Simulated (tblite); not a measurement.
**Geometry relaxation of C5H13ClSSi2**

- system: C5H13ClSSi2
- method: GFN2-xTB geometry optimisation, gas phase (tblite 0.8.0)

It belongs to a series of runs on one base structure; here: H on C replaced by C(S)CH3.

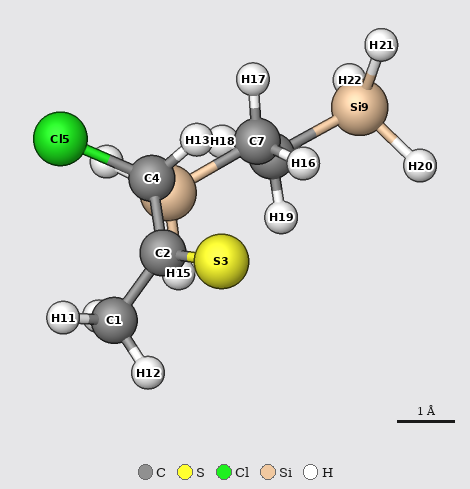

Figure 1. The input geometry (ball-and-stick view, seen at a tilt; atoms are numbered from 1 in the order of the input). Bond lengths as drawn: C–C 1.48 to 1.49 Å, C–Cl 1.78 Å, C–H 1.10 to 1.12 Å, C–S 1.43 Å, C–Si 1.87 to 1.88 Å and H–Si 1.46 to 1.48 Å.

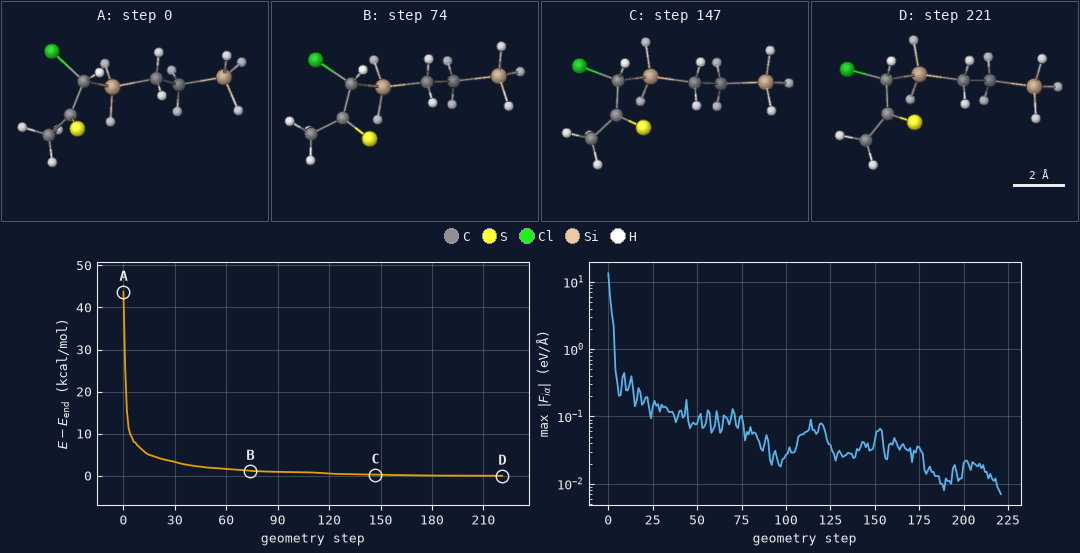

Figure 2. Frames of the relaxation (ball-and-stick view, seen at a tilt) above the curves, on which the letters mark them (steps are counted from 0).

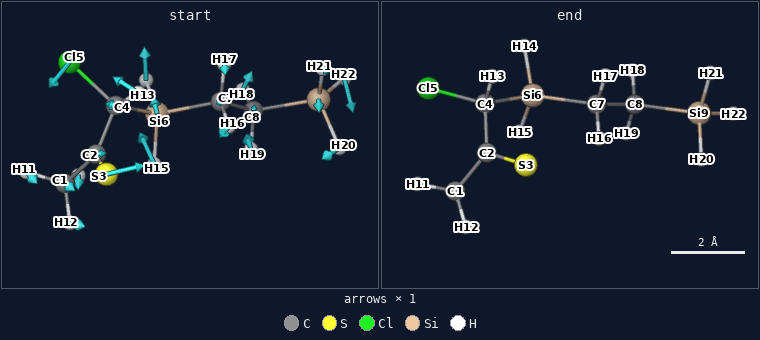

Figure 3. Before (left) and after (right) the relaxation, at one scale (ball-and-stick view, seen at a tilt). The teal arrows give the displacements, at true length. The energy falls by 43.7 kcal/mol in 221 geometry steps. The largest force component goes from 13 to 0.007 eV/Å. The atom that moves furthest after the best rigid fit is H15 (1.22 Å). Largest moves by element: H 1.22 Å, S 1.12 Å, Cl 1.11 Å, Si 0.55 Å, C 0.46 Å. Among the contacts that change: C2–S3 1.429 → 1.635 Å, C4–Si6 1.882 → 1.949 Å, C7–C8 1.491 → 1.530 Å, C8–Si9 1.867 → 1.905 Å. Among the angles that change: C4–Si6–H14 112.6° → 104.5°, Cl5–C4–Si6 110.3° → 104.2°, Si6–C7–C8 107.0° → 112.2°. (Atoms are counted from 1 in the order of the input.)

The input that produced these results follows, with the program's output.

## Input file
```
{"job": {"kind": "relax", "xc": "GFN2-xTB", "basis": "xTB"}, "charge": 0, "multiplicity": 1}
C      3.415900    -0.851100    -0.694500
C      2.759900     0.375700    -0.150200
S      3.112500     1.628300    -0.741300
C      1.803100     0.347700     0.983000
Cl     2.495900    -0.333000     2.473700
Si     0.317400    -0.667300     0.432200
C     -1.130100     0.503900     0.278000
C     -2.285600    -0.294700    -0.221000
Si    -3.813400     0.758800    -0.421400
H      2.661100    -1.665400    -0.594900
H      4.322500    -1.068900    -0.095600
H      3.663900    -0.675000    -1.767500
H      1.453600     1.385800     1.152300
H     -0.042600    -1.705800     1.398100
H      0.585900    -1.257900    -0.878100
H     -0.855600     1.295900    -0.429100
H     -1.345100     1.018700     1.251400
H     -2.499400    -1.203700     0.402700
H     -2.051500    -0.693700    -1.228700
H     -3.865900     1.125600    -1.852300
H     -3.710200     2.004700     0.377000
H     -5.002700    -0.009400    -0.060100
```

The first line tells a small driver script what to run in tblite; the rest is the geometry in Å.

Run as:
```bash
OMP_NUM_THREADS=1 python <driver script> task.json out
```

## Output
```
step      E/eV     max force
  0    -775.40763   15.138
  1    -776.18409    6.621
  2    -776.62609    3.885
  3    -776.81013    2.524
  4    -776.87623    0.547
  5    -776.90929    0.410
  6    -776.95423    0.266
  7    -776.96179    0.235
  8    -776.98621    0.415
  9    -777.00274    0.504
 10    -777.02085    0.331
 11    -777.03457    0.277
 12    -777.05082    0.321
 13    -777.06692    0.426
 14    -777.07963    0.300
 15    -777.08708    0.162
 16    -777.09236    0.198
 17    -777.09799    0.277
 18    -777.10434    0.240
 19    -777.11067    0.179
 20    -777.11653    0.165
 21    -777.12228    0.197
 22    -777.12792    0.198
 23    -777.13263    0.152
 24    -777.13640    0.125
 25    -777.13987    0.147
 26    -777.14354    0.172
 27    -777.14759    0.165
 28    -777.15184    0.173
 29    -777.15604    0.143
 30    -777.16040    0.167
 31    -777.16519    0.154
 32    -777.17021    0.164
 33    -777.17514    0.144
 34    -777.17966    0.157
 35    -777.18353    0.133
 36    -777.18679    0.168
 37    -777.18958    0.131
 38    -777.19207    0.096
 39    -777.19470    0.115
 40    -777.19775    0.140
 41    -777.20104    0.166
 42    -777.20408    0.123
 43    -777.20646    0.146
 44    -777.20738    0.219
 45    -777.20998    0.115
 46    -777.21210    0.085
 47    -777.21495    0.084
 48    -777.21694    0.102
 49    -777.21832    0.096
 50    -777.21967    0.108
 51    -777.22137    0.102
 52    -777.22276    0.118
 53    -777.22435    0.088
 54    -777.22556    0.080
 55    -777.22680    0.086
 56    -777.22821    0.127
 57    -777.22969    0.118
 58    -777.23094    0.074
 59    -777.23195    0.071
 60    -777.23289    0.077
 61    -777.23391    0.129
 62    -777.23509    0.093
 63    -777.23646    0.070
 64    -777.23772    0.093
 65    -777.23909    0.114
 66    -777.24063    0.099
 67    -777.24199    0.097
 68    -777.24331    0.083
 69    -777.24486    0.118
 70    -777.24676    0.136
 71    -777.24867    0.110
 72    -777.25025    0.088
 73    -777.25155    0.079
 74    -777.25281    0.114
 75    -777.25392    0.110
 76    -777.25471    0.082
 77    -777.25527    0.060
 78    -777.25586    0.063
 79    -777.25653    0.064
 80    -777.25735    0.077
 81    -777.25791    0.074
 82    -777.25867    0.074
 83    -777.25947    0.079
 84    -777.26027    0.053
 85    -777.26090    0.050
 86    -777.26138    0.040
 87    -777.26178    0.041
 88    -777.26217    0.042
 89    -777.26258    0.056
 90    -777.26293    0.050
 91    -777.26319    0.030
 92    -777.26338    0.026
 93    -777.26354    0.027
 94    -777.26370    0.033
 95    -777.26386    0.030
 96    -777.26401    0.021
 97    -777.26412    0.022
 98    -777.26422    0.025
 99    -777.26432    0.027
100    -777.26446    0.031
101    -777.26465    0.033
102    -777.26493    0.041
103    -777.26523    0.035
104    -777.26553    0.033
105    -777.26581    0.039
106    -777.26621    0.055
107    -777.26680    0.069
108    -777.26759    0.066
109    -777.26849    0.063
110    -777.26937    0.058
111    -777.27025    0.066
112    -777.27124    0.069
113    -777.27242    0.067
114    -777.27358    0.100
115    -777.27433    0.066
116    -777.27528    0.068
117    -777.27635    0.070
118    -777.27767    0.077
119    -777.27939    0.093
120    -777.28101    0.094
121    -777.28216    0.079
122    -777.28279    0.064
123    -777.28333    0.058
124    -777.28393    0.047
125    -777.28452    0.046
126    -777.28490    0.041
127    -777.28518    0.035
128    -777.28541    0.029
129    -777.28569    0.032
130    -777.28603    0.033
131    -777.28640    0.039
132    -777.28672    0.029
133    -777.28697    0.027
134    -777.28722    0.034
135    -777.28751    0.041
136    -777.28786    0.040
137    -777.28819    0.030
138    -777.28844    0.028
139    -777.28862    0.038
140    -777.28882    0.050
141    -777.28911    0.045
142    -777.28946    0.044
143    -777.28986    0.049
144    -777.29028    0.046
145    -777.29074    0.051
146    -777.29123    0.053
147    -777.29164    0.033
148    -777.29195    0.039
149    -777.29222    0.043
150    -777.29258    0.045
151    -777.29305    0.064
152    -777.29354    0.065
153    -777.29402    0.071
154    -777.29444    0.067
155    -777.29478    0.042
156    -777.29502    0.034
157    -777.29522    0.035
158    -777.29542    0.048
159    -777.29568    0.057
160    -777.29598    0.060
161    -777.29633    0.054
162    -777.29668    0.048
163    -777.29702    0.038
164    -777.29734    0.036
165    -777.29766    0.039
166    -777.29803    0.041
167    -777.29842    0.038
168    -777.29877    0.042
169    -777.29904    0.036
170    -777.29926    0.034
171    -777.29945    0.027
172    -777.29966    0.032
173    -777.29989    0.037
174    -777.30017    0.041
175    -777.30045    0.039
176    -777.30071    0.044
177    -777.30089    0.030
178    -777.30101    0.019
179    -777.30108    0.018
180    -777.30115    0.020
181    -777.30121    0.021
182    -777.30128    0.019
183    -777.30133    0.016
184    -777.30137    0.015
185    -777.30142    0.016
186    -777.30146    0.017
187    -777.30149    0.010
188    -777.30152    0.010
189    -777.30153    0.011
190    -777.30155    0.015
191    -777.30157    0.012
192    -777.30160    0.014
193    -777.30163    0.013
194    -777.30166    0.023
195    -777.30171    0.028
196    -777.30176    0.021
197    -777.30179    0.012
198    -777.30182    0.013
199    -777.30186    0.019
200    -777.30192    0.028
201    -777.30200    0.029
202    -777.30209    0.023
203    -777.30218    0.022
204    -777.30226    0.023
205    -777.30234    0.030
206    -777.30243    0.025
207    -777.30251    0.026
208    -777.30261    0.020
209    -777.30273    0.024
210    -777.30286    0.022
211    -777.30299    0.020
212    -777.30308    0.016
213    -777.30315    0.022
214    -777.30320    0.019
215    -777.30324    0.014
216    -777.30327    0.014
217    -777.30330    0.012
218    -777.30334    0.016
219    -777.30338    0.011
220    -777.30342    0.011
221    -777.30344    0.008
```

## Trajectory as extended XYZ (Å, eV, eV/Å), 5 of the 222 frames kept, from step=0 to step=221
```
22
Properties=species:S:1:pos:R:3:forces:R:3 step=0 energy=-775.40763
C     3.4159   -0.8511   -0.6945   -0.7200  -1.2340   0.2510
C     2.7599    0.3757   -0.1502   -2.2330 -10.9910   5.4550
S     3.1125    1.6283   -0.7413    3.3260  13.3940  -6.2210
C     1.8031    0.3477    0.9830   -0.1740  -0.0110   0.0610
Cl    2.4959   -0.3330    2.4737    0.0870   0.0150   0.0580
Si    0.3174   -0.6673    0.4322   -0.6360  -0.7450   0.2000
C    -1.1301    0.5039    0.2780    0.7160   0.7470   0.7990
C    -2.2856   -0.2947   -0.2210   -0.6990  -1.3100  -0.4340
Si   -3.8134    0.7588   -0.4214   -0.7930   0.7640  -0.2800
H     2.6611   -1.6654   -0.5949    1.0660   0.0430  -0.1750
H     4.3225   -1.0689   -0.0956   -0.5100  -0.0730  -0.4840
H     3.6639   -0.6750   -1.7675    0.0000  -0.2740   0.9350
H     1.4536    1.3858    1.1523    0.4800  -0.3980   0.3290
H    -0.0426   -1.7058    1.3981    0.2160  -0.0540   0.0070
H     0.5859   -1.2579   -0.8781   -0.0810  -0.0710  -0.1080
H    -0.8556    1.2959   -0.4291   -0.3090  -0.0030   0.0470
H    -1.3451    1.0187    1.2514    0.0170  -0.4520  -0.7490
H    -2.4994   -1.2037    0.4027    0.3790   0.8420  -0.3300
H    -2.0515   -0.6937   -1.2287    0.0770   0.0440   0.5340
H    -3.8659    1.1256   -1.8523   -0.0950   0.0490   0.2090
H    -3.7102    2.0047    0.3770   -0.0580  -0.3270  -0.1270
H    -5.0027   -0.0094   -0.0601   -0.0560   0.0450   0.0250
22
Properties=species:S:1:pos:R:3:forces:R:3 step=55 energy=-777.22680
C     3.7894   -0.7266   -0.5479   -0.0170  -0.0340  -0.0110
C     2.7244    0.2713   -0.2784    0.0120   0.0810  -0.0150
S     2.3691    1.4701   -1.3308    0.0180  -0.0060  -0.0110
C     1.8971    0.1310    0.9181   -0.0090   0.0290   0.0330
Cl    2.6457   -0.8510    2.2018    0.0510  -0.0390   0.0430
Si    0.2247   -0.7219    0.3942   -0.0320  -0.0050   0.0020
C    -1.1791    0.5345    0.1964   -0.0330  -0.0100  -0.0100
C    -2.4622   -0.2179   -0.1680   -0.0150  -0.0130  -0.0150
Si   -3.9748    0.9002   -0.4612    0.0020   0.0210   0.0190
H     3.4028   -1.7336   -0.3864    0.0170  -0.0070  -0.0210
H     4.6123   -0.5828    0.1551   -0.0060   0.0100  -0.0120
H     4.1662   -0.6261   -1.5627   -0.0040   0.0140   0.0160
H     1.6754    1.0982    1.3628   -0.0180   0.0540  -0.0160
H    -0.0559   -1.6751    1.4669   -0.0230  -0.0340   0.0160
H     0.4742   -1.4135   -0.8714    0.0190  -0.0500  -0.0130
H    -0.9483    1.2773   -0.5698    0.0060  -0.0590  -0.0320
H    -1.3387    1.0940    1.1211   -0.0050  -0.0290  -0.0010
H    -2.6857   -0.9342    0.6244    0.0090   0.0120   0.0050
H    -2.2880   -0.8133   -1.0648    0.0380  -0.0150   0.0010
H    -3.8901    1.5181   -1.7825    0.0280   0.0220  -0.0280
H    -3.9827    1.9370    0.5675   -0.0350   0.0530   0.0580
H    -5.1861    0.0836   -0.3706   -0.0020   0.0050  -0.0060
22
Properties=species:S:1:pos:R:3:forces:R:3 step=110 energy=-777.26937
C     3.7083   -0.5941   -0.6210    0.0060  -0.0030  -0.0010
C     2.5993    0.3317   -0.2751    0.0140  -0.0110   0.0080
S     2.1357    1.5312   -1.2847    0.0020  -0.0120   0.0330
C     1.8470    0.1076    0.9585   -0.0130  -0.0120  -0.0050
Cl    2.7361   -0.8415    2.1838    0.0040   0.0470  -0.0270
Si    0.2196   -0.8857    0.5364   -0.0550   0.0170  -0.0030
C    -1.1244    0.3709    0.0771   -0.0140  -0.0060   0.0060
C    -2.4824   -0.2897   -0.1704    0.0120  -0.0140  -0.0240
Si   -3.8525    1.0016   -0.4563   -0.0130   0.0170   0.0180
H     3.3857   -1.6293   -0.5049    0.0030   0.0090  -0.0180
H     4.5401   -0.4395    0.0694   -0.0040   0.0050  -0.0150
H     4.0520   -0.4177   -1.6367   -0.0030  -0.0070  -0.0030
H     1.5638    1.0507    1.4243    0.0220  -0.0260   0.0200
H    -0.0916   -1.6359    1.7548   -0.0190   0.0200  -0.0200
H     0.5318   -1.7968   -0.5685    0.0140  -0.0050   0.0230
H    -0.8285    0.9266   -0.8165   -0.0070   0.0060   0.0550
H    -1.2334    1.1085    0.8776    0.0430  -0.0180  -0.0220
H    -2.7290   -0.9367    0.6731   -0.0280   0.0390  -0.0030
H    -2.4097   -0.9437   -1.0393    0.0280  -0.0400  -0.0050
H    -3.4719    1.8281   -1.6002   -0.0040   0.0230  -0.0210
H    -3.9756    1.8324    0.7426    0.0190   0.0190   0.0210
H    -5.1310    0.3408   -0.7101   -0.0070  -0.0500  -0.0180
22
Properties=species:S:1:pos:R:3:forces:R:3 step=166 energy=-777.29803
C     3.4453   -0.5258   -0.8814   -0.0180  -0.0200   0.0040
C     2.5244    0.4095   -0.1841    0.0000   0.0190   0.0030
S     2.0886    1.8333   -0.8590   -0.0130  -0.0010   0.0050
C     1.9408    0.0259    1.1002    0.0300  -0.0010   0.0050
Cl    2.9158   -1.1651    2.0070   -0.0020   0.0010  -0.0240
Si    0.2103   -0.8341    0.8589   -0.0290  -0.0250   0.0130
C    -1.0673    0.3931    0.1883    0.0090   0.0220  -0.0130
C    -2.3860   -0.2963   -0.1661   -0.0070  -0.0040   0.0020
Si   -3.7389    0.9345   -0.6994   -0.0360   0.0090   0.0070
H     3.0527   -1.5426   -0.8557    0.0000   0.0180  -0.0020
H     4.4072   -0.5387   -0.3643   -0.0150   0.0000  -0.0070
H     3.6027   -0.2082   -1.9099    0.0010  -0.0110   0.0330
H     1.8127    0.8903    1.7490   -0.0040   0.0070  -0.0050
H    -0.1479   -1.3238    2.1920    0.0080   0.0130  -0.0090
H     0.4474   -1.9554   -0.0535    0.0190  -0.0080  -0.0170
H    -0.6851    0.9030   -0.6978    0.0250   0.0120  -0.0110
H    -1.2520    1.1763    0.9275   -0.0150  -0.0130   0.0050
H    -2.7339   -0.8719    0.6931   -0.0010  -0.0070   0.0060
H    -2.2033   -1.0207   -0.9603   -0.0070  -0.0130  -0.0010
H    -3.2510    1.7543   -1.8083    0.0150  -0.0130   0.0020
H    -4.0575    1.7872    0.4484    0.0030   0.0110  -0.0080
H    -4.9352    0.1947   -1.1110    0.0390   0.0020   0.0120
22
Properties=species:S:1:pos:R:3:forces:R:3 step=221 energy=-777.30344
C     3.3300   -0.4548   -0.9482   -0.0020   0.0040   0.0030
C     2.4750    0.4565   -0.1439   -0.0020  -0.0040   0.0040
S     2.0288    1.9262   -0.7034    0.0060   0.0010   0.0020
C     1.9528   -0.0026    1.1407   -0.0030   0.0020  -0.0010
Cl    2.9650   -1.2427    1.9313    0.0040  -0.0010  -0.0040
Si    0.2203   -0.8683    0.9233    0.0010   0.0050  -0.0020
C    -1.0470    0.3614    0.2384    0.0000  -0.0030  -0.0030
C    -2.3762   -0.3109   -0.1090    0.0010  -0.0040  -0.0010
Si   -3.6528    0.9266   -0.7935    0.0050  -0.0030  -0.0010
H     2.8793   -1.4454   -1.0079    0.0010   0.0000   0.0020
H     4.2995   -0.5705   -0.4604   -0.0010   0.0010  -0.0010
H     3.4816   -0.0518   -1.9460    0.0020  -0.0020  -0.0040
H     1.8494    0.8231    1.8421   -0.0050  -0.0050   0.0040
H    -0.1224   -1.3429    2.2646   -0.0020   0.0000  -0.0010
H     0.4607   -1.9951    0.0166    0.0000   0.0050   0.0010
H    -0.6511    0.8550   -0.6520   -0.0020   0.0000   0.0010
H    -1.2274    1.1558    0.9666    0.0050  -0.0010  -0.0060
H    -2.7712   -0.8070    0.7790    0.0010   0.0070   0.0020
H    -2.1977   -1.1009   -0.8397    0.0010  -0.0020   0.0000
H    -3.1047    1.5575   -1.9943    0.0000  -0.0010  -0.0010
H    -3.9170    1.9428    0.2265   -0.0030   0.0030   0.0050
H    -4.8854    0.2074   -1.1172   -0.0060  -0.0010   0.0000
```

## Summary

- outcome: converged
- total energy: −777.3034 eV
- hardware: 1 CPU thread, shared host
- wall time: 2.7 s
- peak memory: 0.18 GiB

Hardware used: one thread of Arm Neoverse V2. The machine was shared with other jobs.
